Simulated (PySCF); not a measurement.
# CO$_{3}$Y (charge +1): what the fields show

```xyz
5

Y     0.0000    0.0000   -0.7843
O     1.1003    0.0000    0.8697
O    -1.1003    0.0000    0.8697
C     0.0000    0.0000    1.7031
O     0.0000    0.0000    2.8765
```

Core potentials replace the inner electrons of Y.

Computed with PySCF, RKS PBE0, Y def2-SVP with ECP28, O def2-SVP, C def2-SVP; non-relativistic Hamiltonian with scalar-relativistic core potentials where named; density fitting.

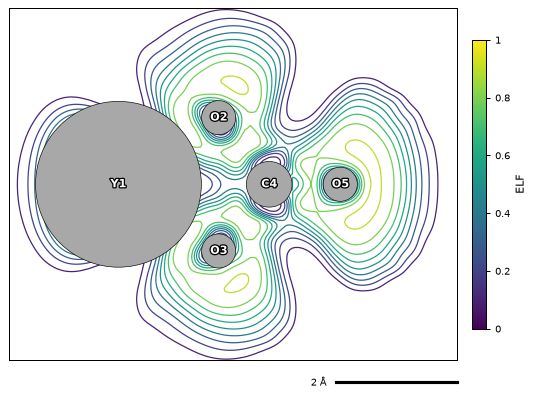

Figure 1. Electron localisation function on the molecular plane. Grey discs cover the atomic cores.

Interpret the plot.

Answer.
- The plane passes through Y, O and C nuclei.
- C–O (1.17 Å): the ELF peaks at about 0.80 between the atoms: a multiple bond.
- Y–O (1.99 Å): the ELF peaks at about 0.85 in the valence shell of O, 0.5 Å from its nucleus, and drops to about 0.30 between the two atoms; a largely ionic contact.
- C–Y (2.49 Å): the ELF is about 0.10 at the midpoint.
- The ELF also peaks beside O5, away from the bonds: lone-pair regions.

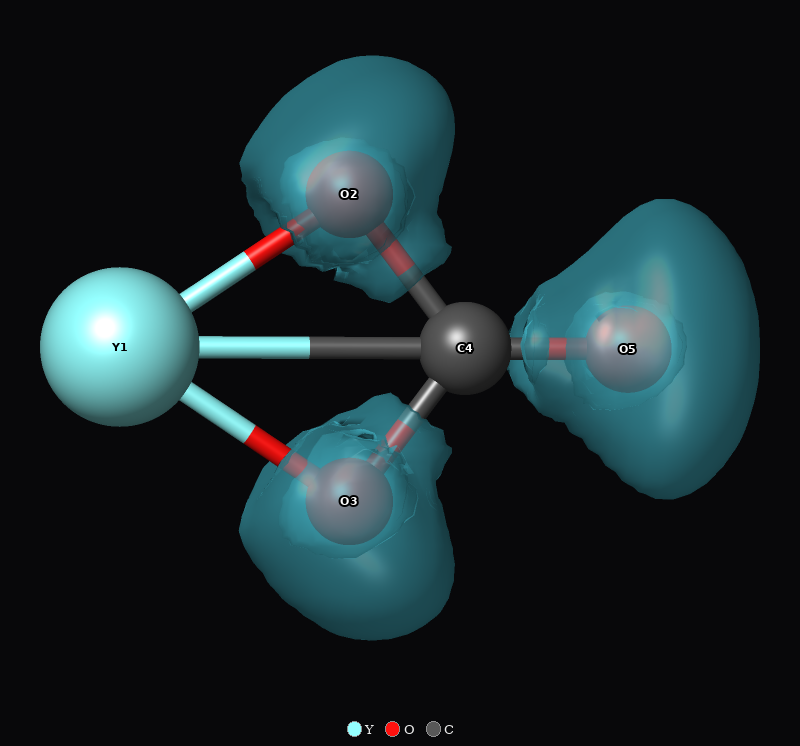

Figure 2. Isosurface of the ELF at 0.75 (cyan), seen across its widest extent. Core shells and regions of very low density are left out.

Where are the electrons localised?

Answer. The ELF exceeds this value in three regions on O in which the atom's valence shell and bonds are merged.

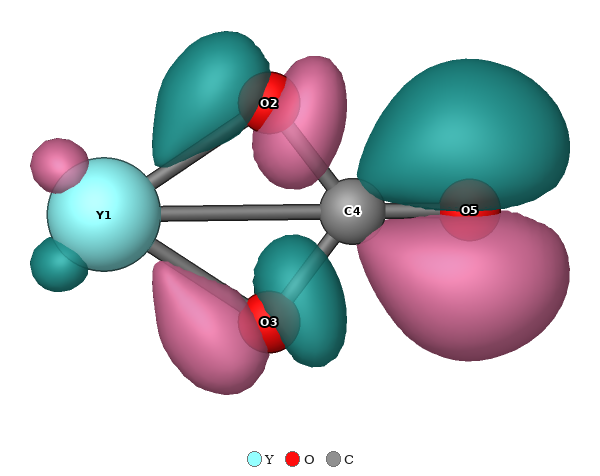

Figure 3. One frontier orbital at ±0.1 Å⁻³ᐟ² (teal and pink are the two phases), seen across its widest extent.

Which orbital is it: HOMO or LUMO?

Answer. The HOMO, at −12.59 eV. Its weight (Hirshfeld) is mainly on O5 (about 70 %), C4 (about 10 %), O3 (about 5 %) and O2 (about 5 %); it is symmetric in the molecular plane (an in-plane orbital: σ, lone-pair or in-plane π type); largely a lone pair of O5.
